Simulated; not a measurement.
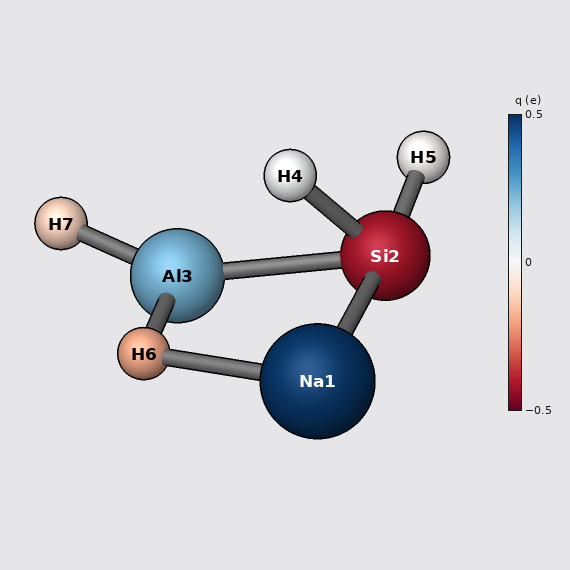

Atoms are coloured by their Mulliken charges. Computed geometry: PBE0-D4/def2-TZVP optimisation. No frequency run is at hand to confirm it as a minimum. Level of theory: RKS PBE0-D4/def2-TZVP.

**Which atom carries the highest charge (most positive or least negative)?**

Na1 (0.48 e).

**And the lowest?**

Si2 (−0.41 e).

List the Mulliken charges.

```tsv
atom	value (e)
Na1	0.48
Si2	−0.41
Al3	0.23
H4	0.01
H5	−0.01
H6	−0.19
H7	−0.11
```

Mulliken values depend strongly on the basis set and can even reverse the polarity of a bond.

Cost: the PBE0-D4/def2-TZVP run behind this (7 atoms in its input) needed 2.1 min on 2 threads of Arm Neoverse V2. The host was shared with other jobs. The program was a development build.
